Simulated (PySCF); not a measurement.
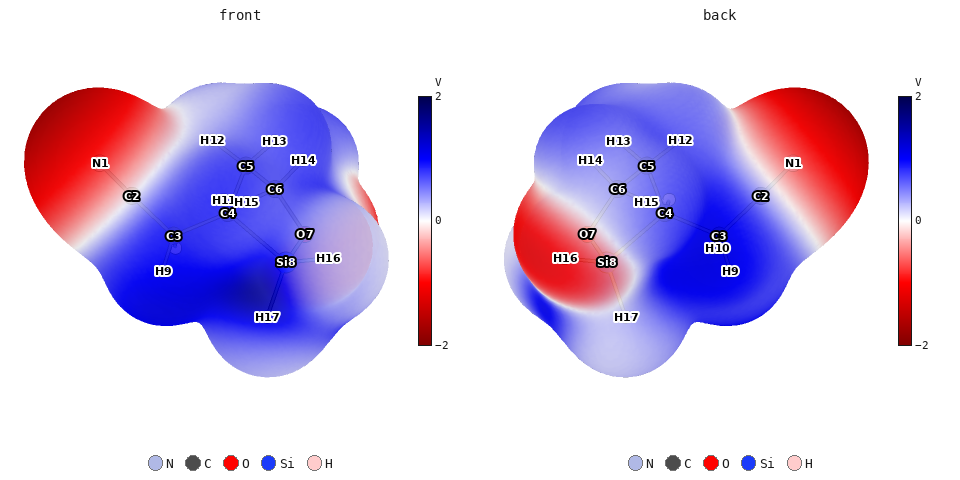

*C$_{5}$H$_{9}$NOSi. The molecular electrostatic potential painted on the density surface at 0.001 e/bohr³, seen from the front and from behind; red is negative and blue positive.*

Geometry: GFN2-xTB.

Level of theory: PySCF 2.14.0, PBE0/pcSseg-1, SCF density, gas phase, non-relativistic.

The calculation's input:

```
{"job": {"kind": "nmr", "xc": "PBE0", "basis": "pcSseg-1"}, "charge": 0, "multiplicity": 1}
N      3.526661     0.186681     0.188619
C      2.508390    -0.315134     0.329013
C      1.210268    -0.922069     0.469337
C      0.250750    -0.400243    -0.610952
C      0.005965     1.105705    -0.466757
C     -1.124179     1.293656     0.546770
O     -2.076235     0.265797     0.377212
Si    -1.532219    -1.070036    -0.382465
H      1.325140    -2.006317     0.383820
H      0.826786    -0.695552     1.468281
H      0.693110    -0.609358    -1.586532
H      0.900998     1.647630    -0.157672
H     -0.321796     1.503763    -1.428709
H     -1.634267     2.251002     0.412968
H     -0.744434     1.248062     1.573831
H     -2.232882    -1.256442    -1.646166
H     -1.589054    -2.215113     0.519493
```

Run with:

```sh
OMP_NUM_THREADS=1 python probes_run.py task.json out
```

Question: Describe the electrostatic potential map.

Answer: The most negative region (about −1.7 V, or −39 kcal/mol for a unit charge) lies over N1, the most positive (about +1.4 V, or +32 kcal/mol for a unit charge) over Si8. N1 is a likely acceptor of a hydrogen bond.

Question: What dipole moment does the calculation give?

Answer: Its dipole moment is 2.65 D.

Time and hardware: the PBE0/pcSseg-1 NMR shielding run behind this (17 atoms in its input) took 60 s of wall time on one thread of Arm Neoverse N1, with a peak memory of 0.84 GiB. The host was shared with other jobs.
